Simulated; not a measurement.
# Single-point calculation, with input and output: MoTe2

System: MoTe2 (slab, 6 atoms in the cell).
Method: DFT PBE+D3(BJ), scalar-relativistic, plane waves, PAW, PAW set soft_1, no spin polarisation.

Figures and captions count atoms from 1; the log counts them from 0 in places.

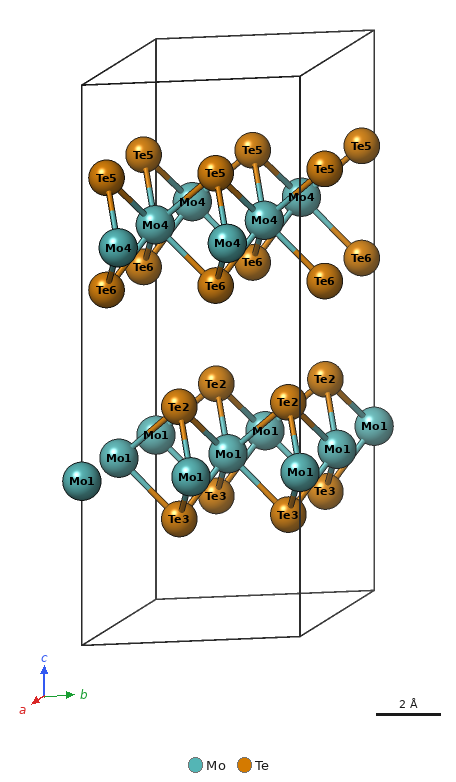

Fig. 1: The structure as given in the input (ball-and-stick view of the 2 × 2 repeat of the cell, with the vacuum cut short, seen slightly off an axis; atoms are numbered from 1 in the order of the input). An atom can appear more than once, as a periodic image. Near neighbours in the periodic cell (some may lie outside the picture): Mo has 6 Te at 2.72 Å; Te has 3 Mo at 2.72 Å.

Input file
```yaml
crystal:
  lattice:
    - [3.5045967839, 0.0, 0.0]
    - [-1.7522983919, 3.0350698449, 0.0]
    - [0.0, 0.0, 24.7664281984]
  atoms:
    - { symbol: Mo, position: [0.0, 0.0, 0.2550471549] }
    - { symbol: Te, position: [0.3333333333, 0.6666666667, 0.3283967326] }
    - { symbol: Te, position: [0.3333333333, 0.6666666667, 0.1816975772] }
    - { symbol: Mo, position: [0.0, 0.3333333333, 0.5584099991] }
    - { symbol: Te, position: [0.3333333333, 1.0, 0.6317595768] }
    - { symbol: Te, position: [0.3333333333, 1.0, 0.4850604214] }
basis:
  ecutwfc: 420
kpoints:
  mp_grid: { grid: [9, 9, 1] }
hamiltonian:
  xc: pbe
  pseudopotentials: { kind: paw, paw: { folder: soft_1 } }
  dispersion: d3bj
scf:
  occupations: { method: gaussian, width: 0.05 }
output:
  forces: true
  eigenvalues: true
efield:
  axis: 3
  dipole_correction: true
  ramp_width: 0.04
```

Command:
```bash
dft run input.yaml --threads 1 --pin off --max-ram 3072MiB --backend cpu --events-out ev --progress --plain --runs-dir out
```

Log
```
Engine: dft, aarch64-unknown-linux-gnu
Pseudopotentials: kind: paw
Pseudopotential: Mo, paw, valence charge 14, recommended cutoff 420 eV (normal), [file]
Pseudopotential: Te, paw, valence charge 16, recommended cutoff 420 eV (normal), [file]
Functional definition: PBE
  parameter kappa = 0.804
  parameter beta = 0.06672455060314922
  exchange = pbe_x(kappa = kappa, mu = beta*pi^2/3)
  correlation = pbe_c(beta = beta)
Crystal: 6 atoms, lattice volume = 263.433 Å³
Basis set: ecut = 420 eV, 5141 PW (Γ), exchange–correlation on 48×48×360 points (8 copies of the dense FFT grid, shifted against one another)
Bands: 56, of which v1, the nominal top of the filled ones, is band 46 counted from 1 (45 counted from 0)
Symmetry: 1 space group operations
k-points: 41 of 81 (time reversal used)
Non-local potential: Mo, projectors of the file, l = 0: 3, l = 1: 2, l = 2: 2, l = 3: 1
Non-local potential: Te, projectors of the file, l = 0: 2, l = 1: 2, l = 2: 2, l = 3: 1
PAW form: soft (Blöchl's): semilocal exchange-correlation on the pseudo side does not see the compensation charge
PAW one-centre angular grid: Mo, 590 points (default); XC on 64 Gauss nodes
PAW one-centre angular grid: Te, 590 points (default); XC on 64 Gauss nodes
Initial density: superposition of atomic densities (neutral atoms: chi_scale 0, normalization atom)
Initial wavefunctions: pseudopotential atomic-orbital guess
Functional: x = pbe(κ = 0.804, μ = 0.2195149727645171), c = pbe(β = 0.06672455060314922)
SCF iter   1: F=—  HF=-37837.844527 eV  |F-HF|=—  |Δ(HF+E_count)|=         —  Δρ=3.69e-2  dr2=4.86e0  ethr=3.10e-3  p=-0.000 e·Å  D=-7.02e-8 V/Å  ΔV_dip=0.00 eV  dr2_dipole=7.85e-9  V_vac-E_F(+/−)=4.97/4.97 eV  ⟨swp⟩=11.2  Hψ=10703  notcnv=0
efield: sawtooth ramp at fractional position 0.8867 (placed from the atoms, in the widest stretch of the axis that holds none; the zero of the levels goes with the place), width 0.0400; the density the first Hamiltonian is built on has a dipole p = -0.000 e·Å; the dipole correction subtracts the counter field D = -7.02e-8 V/Å, which shifts the + side's vacuum level by +0.00 eV against the − side's; the planar-averaged density in the ramp window peaks in size at 2.6e-7 e/Å³
preconditioner: auto → Resta (q_TF=auto, 2.290 Å⁻¹)  ε∞=4.2  [insulator: Δε(μ)=1.211 eV  Ē_g=7.680 eV  σ=0.050 eV  W_gap=1.00  n_scr=60 (ndim 8)  ℏωp=13.7 eV  f_vac=0.405  D(μ)=0.00/eV (n_scr^D=0)  ε∞_Penn≈4.2  vacuum switching on, ρ_ref=4.3e-3 e/Å³]
SCF iter   2: F=—  HF=-37836.956358 eV  |F-HF|=—  |Δ(HF+E_count)|=   8.88e-1  Δρ=1.64e-2  dr2=2.93e0  ethr=3.10e-3  p=0.000 e·Å  D=1.17e-5 V/Å  ΔV_dip=-0.00 eV  dr2_dipole=6.72e-8  V_vac-E_F(+/−)=5.41/5.41 eV  ⟨swp⟩=3.0  Hψ=4217  notcnv=0  defer=120
SCF iter   3: F=—  HF=-37836.661692 eV  |F-HF|=—  |Δ(HF+E_count)|=   2.95e-1  Δρ=1.20e-2  dr2=4.57e-1  ethr=3.10e-3  p=-0.000 e·Å  D=-1.50e-5 V/Å  ΔV_dip=0.00 eV  dr2_dipole=1.09e-8  V_vac-E_F(+/−)=4.58/4.58 eV  ⟨swp⟩=2.6  Hψ=2976  notcnv=0  defer=120
SCF iter   4: F=—  HF=-37836.587006 eV  |F-HF|=—  |Δ(HF+E_count)|=   7.47e-2  Δρ=5.10e-3  dr2=8.59e-2  ethr=4.97e-4  p=-0.000 e·Å  D=-9.41e-7 V/Å  ΔV_dip=0.00 eV  dr2_dipole=3.48e-10  V_vac-E_F(+/−)=4.48/4.48 eV  ⟨swp⟩=2.0  Hψ=3066  notcnv=0  defer=120
SCF iter   5: F=—  HF=-37836.571295 eV  |F-HF|=—  |Δ(HF+E_count)|=   1.57e-2  Δρ=1.00e-3  dr2=4.54e-3  ethr=9.34e-5  p=-0.000 e·Å  D=-4.38e-6 V/Å  ΔV_dip=0.00 eV  dr2_dipole=9.56e-10  V_vac-E_F(+/−)=4.33/4.33 eV  ⟨swp⟩=2.0  Hψ=3101  notcnv=0  defer=120
SCF iter   6: F=—  HF=-37836.571478 eV  |F-HF|=—  |Δ(HF+E_count)|=   1.83e-4  Δρ=4.44e-4  dr2=6.66e-3  ethr=4.94e-6  p=0.000 e·Å  D=4.94e-6 V/Å  ΔV_dip=-0.00 eV  dr2_dipole=2.24e-9  V_vac-E_F(+/−)=4.31/4.31 eV  ⟨swp⟩=2.2  Hψ=2925  notcnv=0  defer=120
SCF iter   7: F=—  HF=-37836.571108 eV  |F-HF|=—  |Δ(HF+E_count)|=   3.70e-4  Δρ=1.95e-4  dr2=2.30e-4  ethr=4.94e-6  p=0.000 e·Å  D=2.72e-6 V/Å  ΔV_dip=-0.00 eV  dr2_dipole=4.40e-10  V_vac-E_F(+/−)=4.27/4.27 eV  ⟨swp⟩=2.0  Hψ=2483  notcnv=0  defer=120
SCF iter   8: F=—  HF=-37836.571075 eV  |F-HF|=—  |Δ(HF+E_count)|=   3.36e-5  Δρ=4.33e-5  dr2=1.20e-5  ethr=2.50e-7  p=-0.000 e·Å  D=-2.74e-6 V/Å  ΔV_dip=0.00 eV  dr2_dipole=2.05e-9  V_vac-E_F(+/−)=4.25/4.25 eV  ⟨swp⟩=3.2  Hψ=4731  notcnv=0  defer=120
SCF iter   9: F=—  HF=-37836.571120 eV  |F-HF|=—  |Δ(HF+E_count)|=   4.56e-5  Δρ=2.21e-5  dr2=2.66e-6  ethr=1.30e-8  p=0.000 e·Å  D=8.41e-6 V/Å  ΔV_dip=-0.00 eV  dr2_dipole=1.81e-8  V_vac-E_F(+/−)=4.24/4.25 eV  ⟨swp⟩=3.0  Hψ=4028  notcnv=0  defer=120
SCF iter  10: F=—  HF=-37836.571120 eV  |F-HF|=—  |Δ(HF+E_count)|=   1.91e-7  Δρ=2.09e-5  dr2=3.75e-6  ethr=2.90e-9  p=-0.000 e·Å  D=-1.50e-5 V/Å  ΔV_dip=0.00 eV  dr2_dipole=5.31e-8  V_vac-E_F(+/−)=4.24/4.24 eV  ⟨swp⟩=2.0  Hψ=3119  notcnv=0  defer=120
SCF iter  11: F=—  HF=-37836.571120 eV  |F-HF|=—  |Δ(HF+E_count)|=   3.50e-7  Δρ=5.21e-6  dr2=1.89e-7  ethr=2.90e-9  p=-0.000 e·Å  D=-1.78e-6 V/Å  ΔV_dip=0.00 eV  dr2_dipole=8.69e-10  V_vac-E_F(+/−)=4.24/4.24 eV  ⟨swp⟩=2.0  Hψ=2374  notcnv=0  defer=120
SCF iter  12: F=-37836.571120 eV  HF=-37836.571120 eV  |F-HF|=4.84e-8  |Δ(HF+E_count)|=   1.61e-8  Δρ=2.66e-6  dr2=5.43e-8  ethr=1.09e-10  p=-0.000 e·Å  D=-4.96e-6 V/Å  ΔV_dip=0.00 eV  dr2_dipole=3.90e-9  V_vac-E_F(+/−)=4.24/4.24 eV  ⟨swp⟩=14.9  Hψ=10220  notcnv=0
SCF 1 converged in 12 iterations: F = -37836.571120 eV  dr2 = 5.43e-8
  greatest PAW one-centre occupation: 0.999 electrons in one spin orbital (limit 2), on the Mo atom at site 0 (counted from 0), in its partial waves of l = 0
```

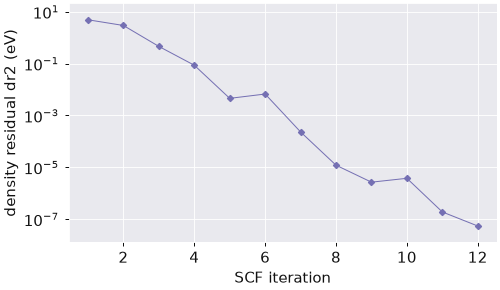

Fig. 2: Convergence of the self-consistent field: density residual dr2 against the SCF iteration. The residual falls almost steadily, with no more than small rises.

```
SCF converged after 12 iterations
Free energy (F): -37836.571120 eV
Harris-Foulkes:  -37836.571120 eV  (|F-HF|=4.84e-8)
Internal energy: -37836.571120 eV  (E = F + TS)
E sigma→0 (E₀):  -37836.571120 eV
Fermi energy:    5.507446 eV
Dipole field:    D = 0.000068 V/Å  (p = 0.000099 e·Å, saw-weighted, corrected)
Work function:   Φ+ = 4.2431 eV   Φ− = 4.2448 eV
Levels:          The Fermi level and band energies are counted from a zero that moves with the ramp; work functions are not
--- Per-component energies (eV) ---
  E_band       = -1822.906511
  E_kinetic    = 1535.925295
  E_local      = -64586.850523  (includes V_loc(G=0)·N_el)
  E_nonlocal   = 565.194304
  E_hartree    = 31709.536175
  E_xc         = -842.090113
  E_vxc        = -847.020143  (∫ρ·V_xc dr)
  E_paw        = -25112.539300  (= ΣΔE_a)
  E_vpaw       = -1909.204899  (= ΣTr[D̂ρ^β])
  E_aug_tail   = 0.000465  (compensation charges beyond the density's cutoff)
  E_efield     = 0.000000  (sawtooth field / dipole correction)
  E_vefield    = 0.000000  (∫n·V_field dr)
  E_ewald      = 18896.962653
  E_disp       = -2.710076  (pairwise vdW)
  E_smearing   = -0.000000  (= −TS)
  E_closure    = 0.000000  (closes the sum)
  Σ components = -37836.571120   (vs F -37836.571120, Δ=0.00e0)
--- Forces (eV/Å), atoms counted from 1 ---
  atom   1  Mo     0.00613064    -0.01130875     0.01109071
  atom   2  Te     0.02160782    -0.03418207     0.06511198
  atom   3  Te    -0.00173290     0.00044861     0.01013488
  atom   4  Mo    -0.00672808     0.01096327    -0.01114636
  atom   5  Te    -0.00047796    -0.00172498    -0.01008969
  atom   6  Te    -0.01879875     0.03580452    -0.06512274
  max |Σ_I F_I| component: 2.12e-5 eV/Å
--- Band table (eV; the first three rows and the last of 41) ---
  k-point 0: bands = ["-55.7340", "-55.7339", "-31.6168", "-31.6168", "-31.6164", "-31.6163", "-31.6062", "-31.6062", "-31.6061", "-31.6060", "-31.5465", "-31.5463", "-31.5460", "-31.5458", "-31.5349", "-31.5348", "-31.5348", "-31.5347", "-31.5241", "-31.5233", "-31.5140", "-31.5138", "-29.9040", "-29.9039", "-29.7378", "-29.7377", "-29.7373", "-29.7372", "-7.8243", "-7.7555", "-6.9190", "-6.8121", "-0.3459", "0.0308", "2.6183", "3.3234", "3.3236", "3.3263", "3.3265", "3.4575", "4.0991", "4.0996", "4.1033", "4.1037", "4.2189", "4.6644", "8.0923", "8.0934", "8.1326", "8.1334", "8.3684", "8.3693", "8.4102", "8.4113", "9.0872", "9.3240"]
  k-point 1: bands = ["-55.7328", "-55.7327", "-31.6157", "-31.6153", "-31.6138", "-31.6135", "-31.6081", "-31.6078", "-31.6036", "-31.6035", "-31.5475", "-31.5471", "-31.5469", "-31.5467", "-31.5382", "-31.5381", "-31.5351", "-31.5350", "-31.5229", "-31.5221", "-31.5127", "-31.5124", "-29.8957", "-29.8955", "-29.7547", "-29.7545", "-29.7408", "-29.7404", "-7.6493", "-7.5807", "-6.7938", "-6.6903", "-0.1552", "0.2196", "2.4664", "2.9399", "2.9485", "3.0631", "3.4678", "3.4703", "3.8772", "3.8808", "4.0276", "4.2230", "4.2725", "4.6595", "7.4398", "7.4845", "7.4919", "7.5906", "8.0087", "8.0409", "8.2315", "8.2591", "9.3301", "9.5610"]
  k-point 2: bands = ["-55.7300", "-55.7299", "-31.6138", "-31.6132", "-31.6126", "-31.6124", "-31.6065", "-31.6061", "-31.5970", "-31.5970", "-31.5500", "-31.5496", "-31.5494", "-31.5489", "-31.5454", "-31.5451", "-31.5358", "-31.5357", "-31.5201", "-31.5194", "-31.5091", "-31.5088", "-29.8747", "-29.8745", "-29.7976", "-29.7973", "-29.7489", "-29.7484", "-7.1531", "-7.0865", "-6.4403", "-6.3473", "0.3306", "0.6823", "1.9576", "2.0012", "2.0408", "2.2830", "3.3954", "3.4015", "3.6426", "3.8525", "3.8590", "3.9826", "4.1194", "4.2989", "6.4195", "6.6338", "7.0484", "7.2857", "7.3090", "7.3346", "8.4391", "8.4856", "9.8772", "10.1104"]
  k-point 40: bands = ["-55.7251", "-55.7250", "-31.6229", "-31.6228", "-31.6059", "-31.6058", "-31.5952", "-31.5950", "-31.5885", "-31.5884", "-31.5579", "-31.5577", "-31.5561", "-31.5560", "-31.5462", "-31.5461", "-31.5378", "-31.5376", "-31.5163", "-31.5156", "-31.5030", "-31.5026", "-29.8620", "-29.8617", "-29.8394", "-29.8393", "-29.7705", "-29.7704", "-6.0197", "-5.9549", "-5.6540", "-5.5796", "0.0165", "0.0837", "0.6756", "0.7731", "1.3911", "1.6930", "2.3689", "2.4640", "3.2343", "3.3741", "3.3891", "3.6354", "4.5638", "4.6068", "6.2329", "6.4599", "6.6534", "6.6937", "7.4695", "7.6502", "8.2984", "8.6093", "9.7484", "10.3159"]
```

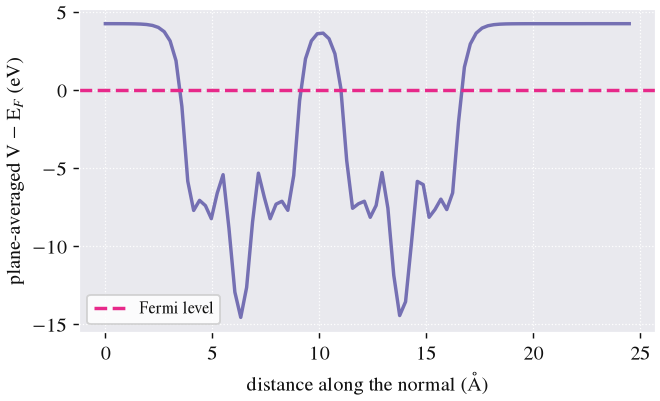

Fig. 3: Plane average of the electrostatic potential energy of an electron across the cell, from the Fermi level. The vacuum level lies 4.24 eV above the Fermi level.

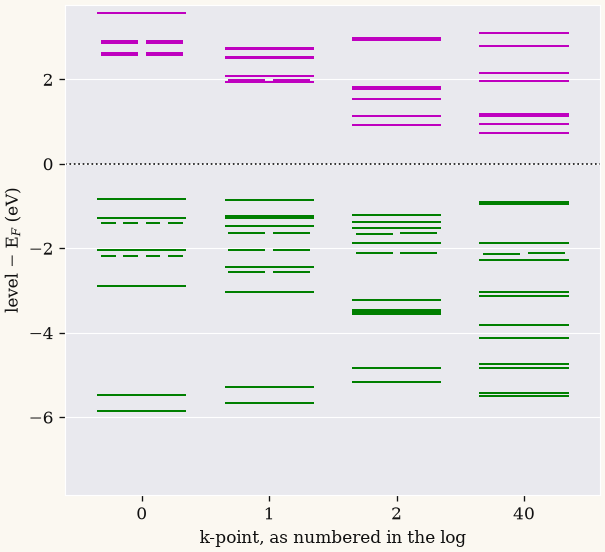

Fig. 4: Kohn–Sham levels near the Fermi level (dotted) at the few k-points that the log prints; levels within 0.02 eV of each other stand side by side. Among these points the highest filled and lowest empty levels are 1.57 eV apart; the gap on the full mesh, 1.14 eV, has an edge at a point that isn't printed.

Results in brief

- outcome: converged
- electrons treated: 92
- free energy: −37836.5711 eV
- work function, top face: 4.24 eV
- work function, bottom face: 4.24 eV
- Fermi energy: 5.507 eV
- gap on the k-point mesh: 1.14 eV
- work function (upper face): 4.24 eV
- largest force (length of the vector): 0.077 eV/Å
- hardware: 1 thread of Arm Neoverse N1, 24 GiB of memory available, shared host
- wall time: 2.2 min
- peak memory: 0.68 GiB
